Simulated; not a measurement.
# The 1T-HfS2 bilayer (AA) under a gate

Wanted: Fermi level and gate voltage of the 1T-HfS2 bilayer (AA) as it is charged.

Calculated with an electronic-structure code; plane-wave DFT, PBE-D3(BJ), built-in PAW (set soft_1); PAW set soft_1, in the first sound run; inputs show where later runs differ.

### 1. Set-up

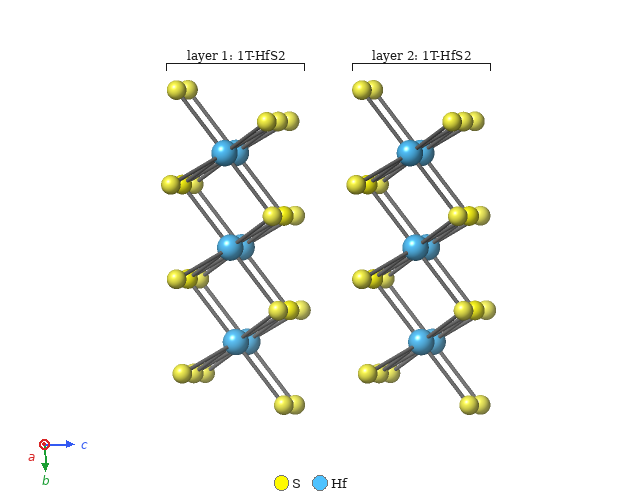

The starting structure, seen from the side, with the c axis across the page (sulfur yellow, hafnium blue). 1×2×1 cells are drawn. Some periodic images of atoms are drawn too.

The cell holds 6 atoms: 4 S and 2 Hf. Cell: a = 3.640 Å, b = 3.640 Å, c = 49.824 Å, α = 90.0°, β = 90.0°, γ = 120.0°. Regions: layer 1: 1T-HfS2, 3 atoms (2 S and 1 Hf); layer 2: 1T-HfS2, 3 atoms (2 S and 1 Hf). Vacuum lies along c.

### 2. Relaxing the slab

The starting cell is a guess, so the in-plane lattice and the atoms are relaxed first, with the slab cut off from its images along the normal.

Input file input.yaml:

```yaml
crystal:
  lattice:
    - [3.64, 0.0, 0.0]
    - [-1.82, 3.1523324698, 0.0]
    - [0.0, 0.0, 49.824318383]
  atoms:
    - { symbol: S, position: [0.6666666667, 0.3333333333, 0.4054245127] }
    - { symbol: Hf, position: [0.0, 0.0, 0.437659366] }
    - { symbol: S, position: [0.3333333333, 0.6666666667, 0.4698942194] }
    - { symbol: S, position: [0.6666666667, 0.3333333333, 0.5301057806] }
    - { symbol: Hf, position: [0.0, 0.0, 0.562340634] }
    - { symbol: S, position: [0.3333333333, 0.6666666667, 0.5945754873] }
  periodic: [true, true, false]
kpoints:
  mp_grid: { grid: [12, 12, 1] }
hamiltonian:
  xc: pbe
  dispersion: d3bj
  pseudopotentials: { kind: paw, paw: { folder: soft_1 } }
scf:
  occupations: { method: fermi_dirac, width: 0.05 }
  convergence: { dr2_threshold: 1.0e-09 }
relax:
  f_tol: 0.004
  max_steps: 90
  cell: {}
output:
  write_potential: true
  write_density: true
  volumetric_format: npy
```

The run is started by

```console
dft run input.yaml --threads 4 --pin off --max-ram 16384MiB --backend cpu --events-out ev --progress --plain --runs-dir out
```

Numbers of over 12 decimals in the logs are rounded to 6 here.

What it wrote:

```text
Warning: relax.cell: scf.convergence.dr2_threshold = 1e-9 eV is looser than the 1.59022901987e-10 eV advised for a relaxation that steers and ends on the stress (1e-10 eV for each atom of the cell: 6, times the square of relax.cell.stress_2d_tol = 0.05 N/m over 19.4 Å (the atoms' height at the walk's start and 5 Å past either face), 2.574e-2 GPa, over a crystal's default 0.05). What an SCF threshold leaves in a stress goes as its square root, and in the free energy as the threshold itself, and one threshold admits the most on a small cell: [figures from the program's tests cut] Set scf.convergence.dr2_threshold to 1.59022901987e-10 eV or tighter. [rest of the remark cut]
Engine: dft, aarch64-unknown-linux-gnu
Pseudopotentials: kind: paw
Pseudopotential: S, paw, valence charge 6, recommended cutoff 420 eV (normal), soft_1/S.paw
Pseudopotential: Hf, paw, valence charge 26, recommended cutoff 420 eV (normal), soft_1/Hf.paw
Functional definition: PBE
  parameter kappa = 0.804
  parameter beta = 0.066725
  exchange = pbe_x(kappa = kappa, mu = beta*pi^2/3)
  correlation = pbe_c(beta = beta)
Crystal: 6 atoms, lattice volume = 571.709 Å³
Basis set: ecut = 420 eV, 11003 PW (Γ), exchange–correlation on 50×50×720 points (8 copies of the dense FFT grid, shifted against one another)
Bands: 46, of which v1, the nominal top of the filled ones, is band 38 counted from 1 (37 counted from 0)
Symmetry: 12 space group operations
Space group: P-3m1 (ITA 164), of the structure as read, at distance tolerance 8.3e-5 Å
k-points: 19 of 144
Non-local potential: S, projectors of the file, l = 0: 2, l = 1: 2, l = 2: 1
Non-local potential: Hf, projectors of the file, l = 0: 3, l = 1: 2, l = 2: 2, l = 3: 3
PAW form: soft (Blöchl's): semilocal exchange-correlation on the pseudo side does not see the compensation charge
PAW one-centre angular grid: S, 110 points (default); XC on 64 Gauss nodes
PAW one-centre angular grid: Hf, 590 points (default); XC on 64 Gauss nodes
Initial density: superposition of atomic densities (neutral atoms: chi_scale 0, normalization atom)
Initial wavefunctions: pseudopotential atomic-orbital guess
Functional: x = pbe(κ = 0.804, μ = 0.219515), c = pbe(β = 0.066725)
SCF iter   1: F=—  HF=-35065.062494 eV  |F-HF|=—  |Δ(HF+E_count)|=         —  Δρ=2.61e-2  dr2=7.42e0  ethr=3.10e-3  ⟨swp⟩=12.8  Hψ=5433  notcnv=0  defer=5
preconditioner: auto → Resta (q_TF=auto, 1.949 Å⁻¹)  ε∞=2.1  [insulator: Δε(μ)=1.854 eV  Ē_g=11.380 eV  σ=0.050 eV  W_gap=1.00  n_scr=30 (ndim 8)  ℏωp=12.0 eV  f_vac=0.738  D(μ)=0.00/eV (n_scr^D=0)  ε∞_Penn≈2.1  vacuum switching on, ρ_ref=9.4e-3 e/Å³]
SCF iter   2: F=—  HF=-35063.408192 eV  |F-HF|=—  |Δ(HF+E_count)|=    1.65e0  Δρ=1.18e-2  dr2=1.61e0  ethr=3.10e-3  ⟨swp⟩=4.2  Hψ=2248  notcnv=0  defer=44
SCF iter   3: F=—  HF=-35063.128920 eV  |F-HF|=—  |Δ(HF+E_count)|=   2.79e-1  Δρ=6.34e-3  dr2=2.39e-1  ethr=2.12e-3  ⟨swp⟩=4.2  Hψ=1925  notcnv=0  defer=44
SCF iter   4: F=—  HF=-35063.111372 eV  |F-HF|=—  |Δ(HF+E_count)|=   1.75e-2  Δρ=2.50e-3  dr2=2.50e-2  ethr=3.14e-4  ⟨swp⟩=3.5  Hψ=1793  notcnv=0  defer=44
SCF iter   5: F=—  HF=-35063.115614 eV  |F-HF|=—  |Δ(HF+E_count)|=   4.24e-3  Δρ=6.51e-4  dr2=9.82e-3  ethr=3.29e-5  ⟨swp⟩=3.3  Hψ=1905  notcnv=0  defer=44
SCF iter   6: F=—  HF=-35063.114979 eV  |F-HF|=—  |Δ(HF+E_count)|=   6.35e-4  Δρ=2.28e-4  dr2=1.02e-3  ethr=1.29e-5  ⟨swp⟩=2.8  Hψ=1357  notcnv=0  defer=44
SCF iter   7: F=—  HF=-35063.114966 eV  |F-HF|=—  |Δ(HF+E_count)|=   1.26e-5  Δρ=1.12e-4  dr2=7.03e-5  ethr=1.35e-6  ⟨swp⟩=3.4  Hψ=1808  notcnv=0  defer=44
SCF iter   8: F=—  HF=-35063.115021 eV  |F-HF|=—  |Δ(HF+E_count)|=   5.47e-5  Δρ=3.35e-5  dr2=3.92e-6  ethr=9.25e-8  ⟨swp⟩=2.9  Hψ=1946  notcnv=0  defer=44
SCF iter   9: F=—  HF=-35063.115072 eV  |F-HF|=—  |Δ(HF+E_count)|=   5.03e-5  Δρ=1.50e-5  dr2=7.51e-7  ethr=5.16e-9  ⟨swp⟩=3.2  Hψ=2027  notcnv=0  defer=44
SCF iter  10: F=—  HF=-35063.115073 eV  |F-HF|=—  |Δ(HF+E_count)|=   1.01e-6  Δρ=5.55e-6  dr2=1.76e-7  ethr=9.88e-10  ⟨swp⟩=2.7  Hψ=1812  notcnv=0  defer=44
SCF iter  11: F=—  HF=-35063.115073 eV  |F-HF|=—  |Δ(HF+E_count)|=   9.17e-9  Δρ=1.62e-6  dr2=1.26e-8  ethr=2.32e-10  ⟨swp⟩=2.8  Hψ=1848  notcnv=0  defer=44
SCF iter  12: F=-35063.115073 eV  HF=-35063.115073 eV  |F-HF|=4.22e-10  |Δ(HF+E_count)|=   3.70e-9  Δρ=3.73e-7  dr2=7.90e-10  ethr=1.32e-12  ⟨swp⟩=10.9  Hψ=9000  notcnv=0
SCF 1 converged in 12 iterations: F = -35063.115073 eV  dr2 = 7.90e-10
  greatest PAW one-centre occupation: 0.999 electrons in one spin orbital (limit 2), on the Hf atom at site 4 (counted from 0), in its partial waves of l = 0
relax step   1: F+E_penalty+E_count = -35063.11507250 eV  Δ(F+E_penalty+E_count) = +0.000e0 eV  max|allowed force component| = 1.751e0 eV/Å  Δτ_max = 0.0000 Å  P = -8.287 N/m  Ω = 571.709 Å³  fix = [c, alpha, beta]  reactions: c -0.000 N/m  (12 SCF iters, accepted)
Crystal: 6 atoms, lattice volume = 564.605 Å³
Basis set: ecut = 420 eV, 10895 PW (Γ), exchange–correlation on 50×50×720 points (8 copies of the dense FFT grid, shifted against one another)
Initial density: handed on by an earlier stage of this run
Initial wavefunctions: those handed on with the density
iter 1 solved again at ethr=7.27e-4 eV; its pass at ethr=3.10e-3 eV (dr2=5.52e-1 eV) is discarded
SCF iter   1: F=—  HF=-35063.799055 eV  |F-HF|=—  |Δ(HF+E_count)|=         —  Δρ=5.60e-3  dr2=6.74e-1  ethr=7.27e-4  ⟨swp⟩=2.3  Hψ=6083  notcnv=0
eigensolver tolerance schedule calibrated: the retry pair's looser diagonalisation under-reported the residual by θ = 0.18 (0.29/decade); ethr = c·dr2/N_el runs at the constant in force after the calibration composes with the one it found (an armed cap, an earlier calibration), c = 1.2e-2
preconditioner: auto → Resta (q_TF=auto, 1.953 Å⁻¹)  ε∞=2.1  [insulator: Δε(μ)=1.149 eV  Ē_g=11.753 eV  σ=0.050 eV  W_gap=1.00  n_scr=30 (ndim 8)  ℏωp=12.1 eV  f_vac=0.751  D(μ)=0.00/eV (n_scr^D=0)  ε∞_Penn≈2.1  vacuum switching on, ρ_ref=1.0e-2 e/Å³]
SCF iter   2: F=—  HF=-35063.667585 eV  |F-HF|=—  |Δ(HF+E_count)|=   1.31e-1  Δρ=2.73e-3  dr2=8.79e-2  ethr=1.08e-4  ⟨swp⟩=6.5  Hψ=3089  notcnv=0  defer=2
SCF iter   3: F=—  HF=-35063.646973 eV  |F-HF|=—  |Δ(HF+E_count)|=   2.06e-2  Δρ=1.11e-3  dr2=7.54e-3  ethr=1.41e-5  ⟨swp⟩=4.2  Hψ=2585  notcnv=0  defer=6
SCF iter   4: F=—  HF=-35063.645934 eV  |F-HF|=—  |Δ(HF+E_count)|=   1.04e-3  Δρ=4.43e-4  dr2=2.72e-3  ethr=1.21e-6  ⟨swp⟩=3.6  Hψ=2237  notcnv=0  defer=6
SCF iter   5: F=—  HF=-35063.645688 eV  |F-HF|=—  |Δ(HF+E_count)|=   2.47e-4  Δρ=2.10e-4  dr2=9.86e-4  ethr=4.36e-7  ⟨swp⟩=3.9  Hψ=1948  notcnv=0  defer=6
[...]
SCF iter   6: F=—  HF=-35063.716080 eV  |F-HF|=—  |Δ(HF+E_count)|=   8.52e-5  Δρ=9.09e-5  dr2=7.55e-5  ethr=1.08e-6  ⟨swp⟩=3.1  Hψ=1749  notcnv=0  defer=21
SCF iter   7: F=—  HF=-35063.716119 eV  |F-HF|=—  |Δ(HF+E_count)|=   3.89e-5  Δρ=2.82e-5  dr2=4.52e-6  ethr=9.93e-8  ⟨swp⟩=2.8  Hψ=1543  notcnv=0  defer=21
SCF iter   8: F=—  HF=-35063.716172 eV  |F-HF|=—  |Δ(HF+E_count)|=   5.34e-5  Δρ=1.68e-5  dr2=1.48e-6  ethr=5.95e-9  ⟨swp⟩=3.4  Hψ=2163  notcnv=0  defer=21
SCF iter   9: F=—  HF=-35063.716172 eV  |F-HF|=—  |Δ(HF+E_count)|=   7.96e-7  Δρ=7.86e-6  dr2=3.30e-7  ethr=1.95e-9  ⟨swp⟩=3.1  Hψ=2034  notcnv=0  defer=21
SCF iter  10: F=—  HF=-35063.716172 eV  |F-HF|=—  |Δ(HF+E_count)|=   1.13e-7  Δρ=1.25e-6  dr2=7.27e-9  ethr=4.34e-10  ⟨swp⟩=2.7  Hψ=1696  notcnv=0  defer=21
SCF iter  11: F=-35063.716172 eV  HF=-35063.716172 eV  |F-HF|=1.60e-10  |Δ(HF+E_count)|=   2.79e-9  Δρ=1.63e-7  dr2=2.62e-10  ethr=1.32e-12  ⟨swp⟩=11.4  Hψ=9073  notcnv=0
SCF 3 converged in 11 iterations: F = -35063.716172 eV  dr2 = 2.62e-10
relax step   3: F+E_penalty+E_count = -35063.71617151 eV  Δ(F+E_penalty+E_count) = -7.047e-2 eV  max|allowed force component| = 5.969e-2 eV/Å  Δτ_max = 0.1917 Å  P = -0.585 N/m  Ω = 564.588 Å³  energy of the carried Pulay correction = +2.658e-4 eV  fix = [c, alpha, beta]  reactions: c -0.000 N/m  (11 SCF iters, accepted)
[...]
relax step   4: F+E_penalty+E_count = -35063.70884174 eV  Δ(F+E_penalty+E_count) = +7.330e-3 eV  max|allowed force component| = 9.833e-2 eV/Å  Δτ_max = 0.1568 Å  P = +0.082 N/m  Ω = 562.527 Å³  energy of the carried Pulay correction = +3.433e-4 eV  fix = [c, alpha, beta]  (12 SCF iters, rejected (line search))
[...]
relax step   5: F+E_penalty+E_count = -35063.72005056 eV  Δ(F+E_penalty+E_count) = -3.879e-3 eV  max|allowed force component| = 1.398e-2 eV/Å  Δτ_max = 0.0471 Å  P = -0.011 N/m  Ω = 563.062 Å³  energy of the carried Pulay correction = +3.232e-4 eV  fix = [c, alpha, beta]  reactions: c -0.000 N/m  (13 SCF iters, accepted)
[...]
relax step   6: F+E_penalty+E_count = -35063.72033145 eV  Δ(F+E_penalty+E_count) = -2.809e-4 eV  max|allowed force component| = 1.410e-3 eV/Å  Δτ_max = 0.0138 Å  P = -0.007 N/m  Ω = 562.875 Å³  energy of the carried Pulay correction = +3.302e-4 eV  fix = [c, alpha, beta]  reactions: c -0.000 N/m  (9 SCF iters, accepted)
Initial wavefunctions: pseudopotential atomic-orbital guess (no wavefunctions were taken with the density)
iter 1 solved again at ethr=5.75e-7 eV; its pass at ethr=3.10e-3 eV (dr2=4.37e-4 eV) is discarded
SCF iter   1: F=—  HF=-35063.719910 eV  |F-HF|=—  |Δ(HF+E_count)|=         —  Δρ=7.97e-6  dr2=1.92e-7  ethr=5.75e-7  ⟨swp⟩=5.6  Hψ=9726  notcnv=0
eigensolver tolerance schedule: the retry pair's looser diagonalisation over-reported the residual by 2277.56 of it (diagonalisation noise at 0.73 of the residual, at the tolerance the schedule requests for it); recorded, not acted on — ethr = c·dr2/N_el stays at c = 1.0e-1
SCF iter   2: F=—  HF=-35063.719940 eV  |F-HF|=—  |Δ(HF+E_count)|=   2.99e-5  Δρ=5.59e-6  dr2=1.81e-7  ethr=2.52e-10  ⟨swp⟩=5.9  Hψ=3596  notcnv=0
SCF iter   3: F=—  HF=-35063.719940 eV  |F-HF|=—  |Δ(HF+E_count)|=   2.55e-8  Δρ=2.70e-6  dr2=1.48e-8  ethr=2.38e-10  ⟨swp⟩=2.7  Hψ=1661  notcnv=0
SCF iter   4: F=—  HF=-35063.719940 eV  |F-HF|=—  |Δ(HF+E_count)|=   1.44e-8  Δρ=6.41e-7  dr2=2.32e-9  ethr=1.95e-11  ⟨swp⟩=3.2  Hψ=1921  notcnv=0
SCF iter   5: F=-35063.719940 eV  HF=-35063.719940 eV  |F-HF|=8.37e-10  |Δ(HF+E_count)|=  4.58e-10  Δρ=2.95e-7  dr2=7.45e-10  ethr=1.32e-12  ⟨swp⟩=19.6  Hψ=8881  notcnv=0
SCF 7 converged in 5 iterations: F = -35063.719940 eV  dr2 = 7.45e-10
relax step   7: F+E_penalty+E_count = -35063.71993966 eV  Δ(F+E_penalty+E_count) = +3.918e-4 eV  max|allowed force component| = 1.422e-3 eV/Å  Δτ_max = 0.0000 Å  P = -0.001 N/m  Ω = 562.875 Å³  fix = [c, alpha, beta]  reactions: c -0.000 N/m  stress off target by 9.37e-4 N/m on what of the cell is left free  SCF on the basis re-selected at this cell (its energy is not comparable with the rows above)  (5 SCF iters)
basis re-selected at this cell: Δ(F+E_penalty+E_count) = +3.918e-4 eV, ΔP = +0.006 N/m vs the last step (what re-selecting the basis moved, of the pressure what is left beyond the Pulay correction that the steps carried, after the strain that the cell walked since its last selection, with what the two solves' SCF thresholds leave and, on support functions, any second-order correction that the steps lacked; it is no m [...]
WARN: The output density's exchange-correlation potential varies sharply where the density is thin. Do not read a vacuum level from v_tot or v_xc, or from such a field of the output density. On a cell that repeats whose density bears no net charge and no dipole along the vacuum's axis use v_es (v_loc + v_h of the components); under efield.dipole_correction with no amplitude use v_es + v_field, which holds any externa [...]
SCF converged after 5 iterations
Free energy (F): -35063.719940 eV
Harris-Foulkes:  -35063.719940 eV  (|F-HF|=8.37e-10)
Internal energy: -35063.719939 eV  (E = F + TS)
E sigma→0 (E₀):  -35063.719939 eV
Entropy (-TS):   -0.000001 eV (-0.000 meV/atom)
Fermi energy:    -5.774078 eV
--- Per-component energies (eV) ---
  E_band       = -1579.984004
  E_kinetic    = 1232.989532
  E_local      = -431999.872015  (includes V_loc(G=0)·N_el)
  E_nonlocal   = 260.145286
  E_hartree    = 214962.026157
  E_xc         = -888.047808
  E_vxc        = -839.444964  (∫ρ·V_xc dr)
  E_paw        = -17829.705501  (= ΣΔE_a)
  E_vpaw       = -157.861974  (= ΣTr[D̂ρ^β])
  E_aug_tail   = 0.000164  (compensation charges beyond the density's cutoff)
  E_ewald      = 199200.431109
  E_disp       = -1.686862  (pairwise vdW)
  E_smearing   = -0.000001  (= −TS)
  E_closure    = 0.000000  (closes the sum)
  Σ components = -35063.719940   (vs F -35063.719940, Δ=0.00e0)
--- Forces (eV/Å), atoms counted from 1 ---
  atom   1  S      0.00000000     0.00000000     0.00114451
  atom   2  Hf     0.00000000    -0.00000000     0.00142155
  atom   3  S     -0.00000000    -0.00000000     0.00026344
  atom   4  S     -0.00000000     0.00000000    -0.00026344
  atom   5  Hf     0.00000000     0.00000000    -0.00142155
  atom   6  S      0.00000000    -0.00000000    -0.00114451
  max |Σ_I F_I| component: 1.85e-17 eV/Å
--- 2D stress c σ (N/m, compression-positive) ---
       -0.000937      -0.000000       0.000000
       -0.000000      -0.000937       0.000000
        0.000000       0.000000      -0.000000
  P = ½ c Tr σ = -0.0009 N/m
--- Band table (eV; the first three rows and the last of 19) ---
  k-point 0: bands = [... 34 lower, -6.3989, -6.3989, -6.3144, -6.3144, -4.2983, -4.2983, -4.2714, -4.2714, ... 4 higher]
  k-point 1: bands = [... 34 lower, -6.8302, -6.6094, -6.5914, -6.5103, -4.2788, -4.2460, -4.0439, -4.0160, ... 4 higher]
  k-point 2: bands = [... 34 lower, -7.0881, -7.0018, -6.8876, -6.5595, -4.4423, -4.4215, -3.5120, -3.5014, ... 4 higher]
  k-point 18: bands = [... 34 lower, -8.3512, -8.1601, -8.1601, -8.0284, -3.5673, -3.4599, -2.8458, -2.8458, ... 4 higher]
  the weakly bound empty levels are not read free of the cell's end (no_gap_told)
--- Relaxed structure (6 steps of the walk, 5 accepted, 1 SCFs on fresh bases) ---
  F+E_penalty+E_count = -35063.71993966 eV   max|allowed force component| = 1.422e-3 eV/Å   (the final SCF, on the basis selected at the relaxed cell)
  cell:  # Å, volume = 562.8753 Å³
    - [3.611770, 0, 0]
    - [-1.805885, 3.127885, 0]
    - [0, 0, 49.824318383]
  atoms:
    - { symbol: S, position: [0.666667, 0.333333, 0.412595] }
    - { symbol: Hf, position: [-4.256444328956459e-18, 0, 0.441861] }
    - { symbol: S, position: [0.333333, 0.666667, 0.471064] }
    - { symbol: S, position: [0.666667, 0.333333, 0.528936] }
    - { symbol: Hf, position: [4.25644432895646e-18, 0, 0.558139] }
    - { symbol: S, position: [0.333333, 0.666667, 0.587405] }
```

Run time: 76 s. Hardware: 4 threads of Arm Neoverse V1, shared host; peak memory 1.2 GiB.

Relaxation path:

| step | energy less that of the first step (eV) | largest force component (eV/Å) | volume (Å³) |
| --- | --- | --- | --- |
| 1 | 0.0000 | 1.7515 | 571.71 |
| 2 | -0.5306 | 0.5727 | 564.61 |
| 3 | -0.6011 | 0.0597 | 564.59 |
| 4 | -0.5938 | 0.0983 | 562.53 |
| 5 | -0.6050 | 0.0140 | 563.06 |
| 6 | -0.6053 | 0.0014 | 562.88 |
| 7* | -0.6049 | 0.0014 | 562.88 |

Relaxation steps marked * repeat the geometry before them on a plane-wave basis chosen anew for their cell, so energy and pressure can jump there. Relaxation step 4 was tried and not accepted.

The run keeps the 12 symmetry operations that it works with, so distortions that break them were not tested.

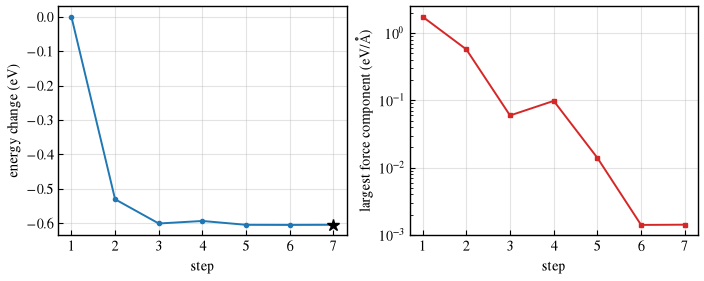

Energy and largest force along the relaxation. Stars mark steps on a basis chosen anew.

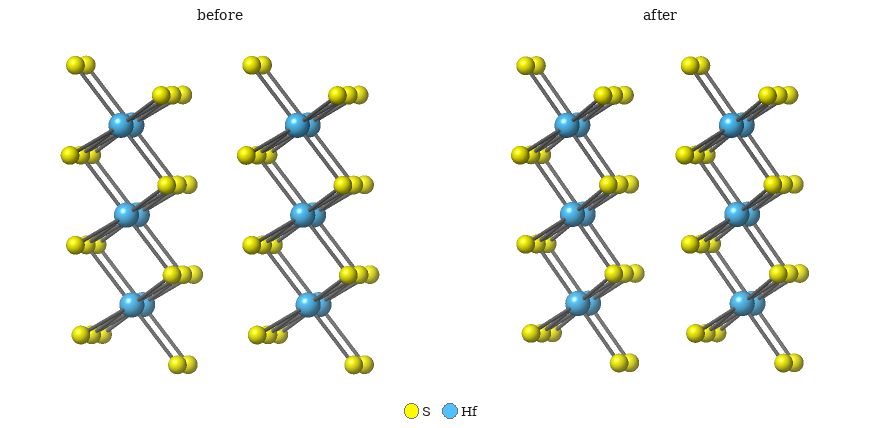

The structure before and after the relaxation, drawn at the same scale.

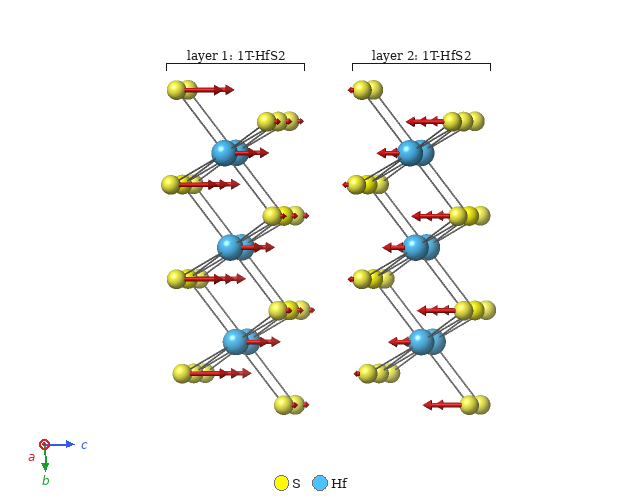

Displacements in the relaxation, exaggerated, measured against the changing cell; the longest in the cell stands for 0.36 Å. 1×2×1 cells are drawn. Some periodic images of atoms are drawn too.

| cell as run | before | after | change |
| --- | --- | --- | --- |
| a (Å) | 3.640 | 3.612 | -0.8 % |
| b (Å) | 3.640 | 3.612 | -0.8 % |

The atoms that moved most (Å, along periodic axes as changes of fractional coordinates times the final cell, across vacuum about the mean position):

| atom | dx | dy | dz | length |
| --- | --- | --- | --- | --- |
| S6 | 0.000 | 0.000 | -0.357 | 0.357 |
| S1 | 0.000 | 0.000 | 0.357 | 0.357 |
| Hf2 | 0.000 | 0.000 | 0.209 | 0.209 |
| Hf5 | 0.000 | 0.000 | -0.209 | 0.209 |
| S4 | 0.000 | 0.000 | -0.058 | 0.058 |
| S3 | 0.000 | 0.000 | 0.058 | 0.058 |

The relaxed structure:

```xyz
6
Lattice="3.6118 0.0000 0.0000 -1.8059 3.1279 0.0000 0.0000 0.0000 49.8243" Properties=species:S:1:pos:R:3
S     1.8059    1.0426   20.5573
Hf    0.0000    0.0000   22.0154
S     0.0000    2.0853   23.4704
S     1.8059    1.0426   26.3539
Hf    0.0000    0.0000   27.8089
S     0.0000    2.0853   29.2670
```

The lattice constant a goes from 3.640 to 3.612 Å.

(Continued in part 2 of 4.)

[Logs are printed without paths, hosts, clocks, repeated set-up lines and the standing remarks that a program may print on its own settings, such as how far it seeks lower states.]

[Hosts, paths, dates, database ids (printed as entryN), source tags and the programs' standing remarks are cut or masked in the printed files.]

[Maps of the electrostatic potential energy from the program leave out the sawtooth potential of an applied field or a dipole correction, so their vacuum need not be flat; planar profiles and work functions include it.]
